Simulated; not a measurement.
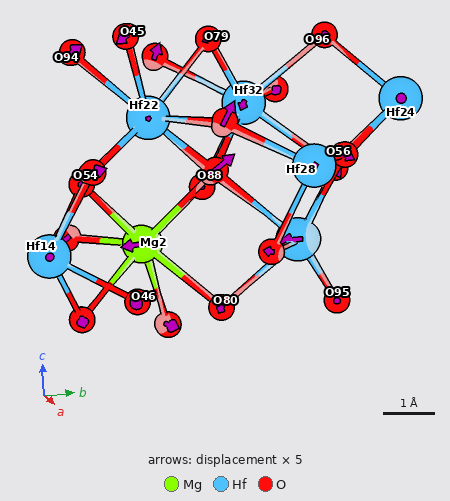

This is a relaxation of a defect cell of composition Mg$_{2}$Hf$_{30}$O$_{64}$. The starting structure is drawn faded, the final one solid; purple arrows show the displacements, magnified 5 times.

Style: ball-and-stick. Shown: the atoms within 4.2 Å of the atom that moves most (axes of the cell of the calculation), slightly off an axis.

Method: DFT, PBEsol, PAW, plane waves. Settings: plane-wave cutoff 420 eV; k-point mesh 1 × 1 × 1; mesh shifted by (0.25, 0.25, 0.25); collinear spin; atoms relaxed in a fixed cell; force threshold 0.03 eV/Å; at most 80 steps.

**What did the optimiser do to the structure, and how much energy did it gain?**

Over 6 geometry steps the energy falls by 1.995 eV per cell of the calculation. Largest force component: 2.2 eV/Å at the start, 0.013 eV/Å at the end. An O atom moves most: 0.14 Å along [2 3 3]. By element the largest moves are O 0.14 Å, Mg 0.11 Å, Hf 0.11 Å. The cell stays as it was. Among the contacts that change: Mg–O 2.246 → 2.436 Å, Hf–O 2.233 → 2.127 Å, Mg–O 2.091 → 2.182 Å, Hf–O 2.067 → 2.157 Å. Among the angles between lasting bonds that change: Mg–O–Hf 110.0° → 103.1°, Hf–O–Hf 135.0° → 138.6°, Mg–O–Hf 100.2° → 96.9°. The program noted that the starting moments weren't kept.

Timing: the PBEsol relaxation behind this (96 atoms in its input) took 42 s (wall time) on one NVIDIA GB300 GPU, with 8 threads of Arm Neoverse V2. Command: `dft run in.yaml --threads 8 --pin off --max-ram 118750MiB --runs-dir r --events-out ev --progress --plain --backend cuda --devices 0,`. The host was shared, so the time is rough. The program was a development build.
